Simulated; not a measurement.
**Single-point calculation of C₂H₅FSi**

- system: C₂H₅FSi
- method: RPA (PBE0)/6-31G*, RKS

The geometry comes from this level: PBE0-D4/def2-TZVP.

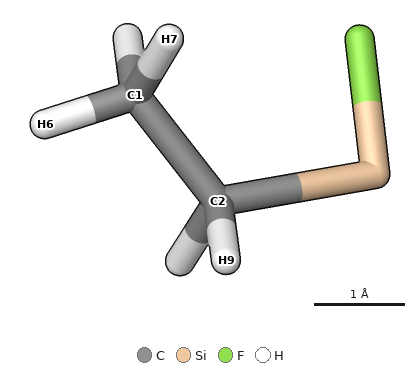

Figure 1. The structure as given in the input (stick view, seen at a tilt; atoms are numbered from 1 in the order of the input). Bond lengths as drawn: C–C 1.52 Å, C–H 1.09 to 1.11 Å, C–Si 1.89 Å and F–Si 1.62 Å.

### Input
```yaml
crystal:
  periodic: [false, false, false]
  atoms:
    - {symbol: C, position_ang: [-0.384800, 0.808200, -0.298200]}
    - {symbol: C, position_ang: [0.090700, -0.249100, 0.690200]}
    - {symbol: Si, position_ang: [1.193500, -1.662100, 0.086400]}
    - {symbol: F, position_ang: [0.886100, -1.602100, -1.503600]}
    - {symbol: H, position_ang: [-0.878900, 0.351500, -1.157400]}
    - {symbol: H, position_ang: [-1.087300, 1.508200, 0.161100]}
    - {symbol: H, position_ang: [0.453300, 1.392500, -0.685300]}
    - {symbol: H, position_ang: [-0.769100, -0.791300, 1.126000]}
    - {symbol: H, position_ang: [0.585000, 0.197700, 1.563800]}
basis:
  gaussian:
    orbitals: 6-31G_st_-spherical.json
hamiltonian:
  xc: {name: PBE0}
correlation:
  method: rpa
  frozen_orbitals: {C: 1, F: 1, H: 0, Si: 5}
accuracy: high
```

Launched with:
```bash
dft run input.yaml --threads 1 --pin off --max-ram 2610MiB --events-out events.jsonl --progress --plain --runs-dir runs
```

### The program's output
```
Functional definition: PBE0
  name "PBE0"
  parameter a = 0.25
  parameter kappa = 0.804
  parameter beta = 0.06672455060314922
  exchange = (1 - a)*pbe_x(kappa = kappa, mu = beta*pi^2/3) + a*exact_x
  correlation = pbe_c(beta = beta)
1652 factors; integrals over basis functions are off by at most 3.9e-9 eV
mean field evaluation 1: about -12735.1263 eV, gradient 5.1e1 eV
mean field evaluation 2: about -12735.3490 eV, gradient 5.1e1 eV
mean field evaluation 4: about -12741.0264 eV, gradient 7.2e0 eV
mean field evaluation 8: about -12741.1248 eV, gradient 4.5e-1 eV
mean field evaluation 16: about -12741.1253 eV, gradient 3.1e-5 eV
mean field -12741.12525949 eV, -468.2277170414 hartree, gradient 4.0e-8 eV, S^2 0.000000; 0 other end points of the search recorded, 0 dependent functions left out
8 core orbitals not correlated: weight in the atoms' cores, before any rotation towards them, 1.000 or more for the frozen orbitals, at most 0.000 for the correlated occupied ones
reference -12707.57919203 eV, -466.9949218006 hartree; 12, 12 occupied and 50, 50 virtual orbitals, 1652 factors
Total energy: -12727.68266262 eV, -467.7337107183 hartree
```

### Summary

```csv
quantity,value
outcome,converged
total energy,−467.733711 hartree
SCF energy,−468.227717 hartree
correlation energy,−0.738789 hartree
basis functions,70
SCF solution under orbital rotations,stable
hardware,"1 thread of Arm Neoverse V2, 24 GiB of memory available, shared host"
wall time,8.1 s
peak memory,0.25 GiB
```
